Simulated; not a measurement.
# S on Pt(100): the work function

The potential energy of an electron, averaged over planes parallel to the surface, for a clean slab of Pt(100) and one with S on its upper face (PBE). Zero is each slab's Fermi level.

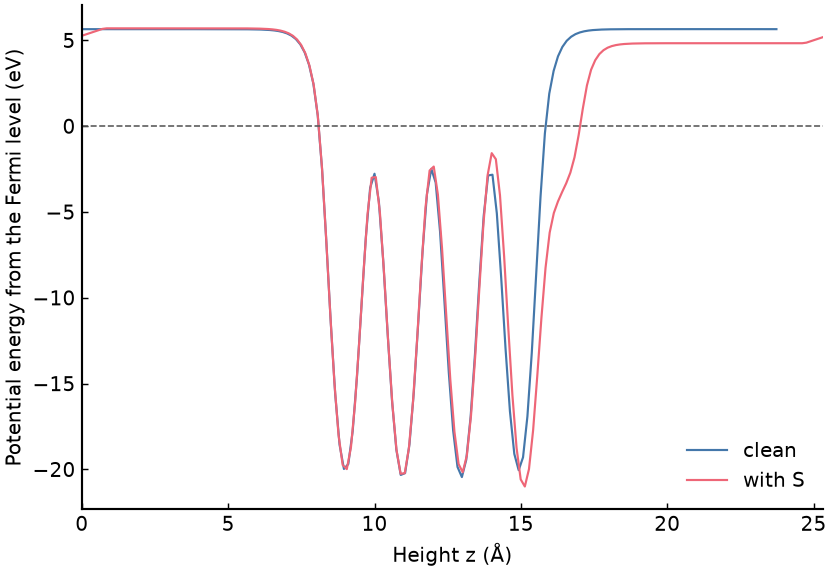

There is one S atom to 15.4 Å² of surface. S lowers the work function of the covered face from 5.66 to 4.84 eV; the bare lower face of the same slab stays at 5.70 eV. A drop means that the layer carries a dipole with its positive end outwards, of 0.07 e Å for each adsorbate. The slopes at the cell's edges are the counter-step of the dipole correction.

Values given without a source come from calculations.

What the underlying runs cost (PBE, cutoff 420 eV), all on 4 threads of Arm Neoverse V1, shared host:

| run | formula | atoms | k-mesh | wall time |
| --- | --- | --- | --- | --- |
| relaxation of atoms | Pt | 4 | 12×12×1 | 24 s |
| relaxation of atoms and DOS | Pt8S | 18 | 6×6×1 | 4.2 min |
